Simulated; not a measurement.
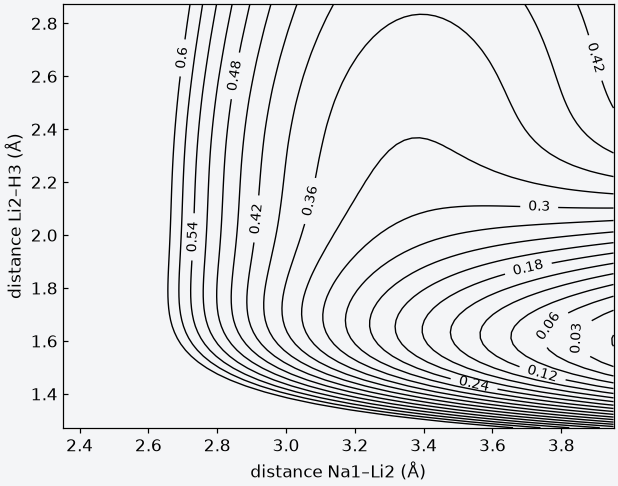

Energy landscape of the system Na⁺ + LiH. Coordinates scanned: (1) distance Na1–Li2; (2) distance Li2–H3. Nothing is relaxed (the angle Na1–Li2–H3 is fixed at 180 degrees). The grid has 17 × 17 points. Energies: eV, counted from the lowest grid point. The restricted reference is unstable at some or all points, so the energies there are unreliable. Theory: RHF-CCSD(T), frozen core/def2-TZVPD.

Drawn: contour lines labelled in eV (none above 0.6). Between grid points the surface is interpolated. 

Summarise what can be read from the map.

Answer. The lowest grid point is at distance Na1–Li2 = 3.952 Å, distance Li2–H3 = 1.625 Å. It lies in a valley that leaves the map towards separated partners. The highest grid point, distance Na1–Li2 = 2.352 Å, distance Li2–H3 = 1.272 Å, lies 1.55 eV above the lowest.

Grid values (eV):

```
distance Li2–H3 ↓, distance Na1–Li2 →  2.352  2.459  2.616  2.799  3.002  3.220  3.453  3.697  3.952
                                2.743   1.08   0.89   0.69   0.53   0.42   0.36   0.35   0.38   0.44
                                2.493   1.06   0.87   0.67   0.51   0.40   0.35   0.34   0.37   0.42
                                2.255   1.04   0.86   0.66   0.49   0.39   0.33   0.32   0.34   0.37
                                2.029   1.02   0.85   0.65   0.49   0.38   0.31   0.28   0.27   0.25
                                1.818   0.99   0.83   0.64   0.48   0.36   0.27   0.20   0.15   0.09
                                1.625   0.99   0.84   0.66   0.50   0.36   0.25   0.16   0.08   0.00
                                1.454   1.11   0.97   0.79   0.63   0.48   0.36   0.25   0.16   0.07
                                1.316   1.40   1.26   1.09   0.93   0.78   0.65   0.54   0.44   0.35
```

The table holds every second grid line.

Time for the 289 points that were run: 17 min on 1 thread of Arm Neoverse V1 (shared host).
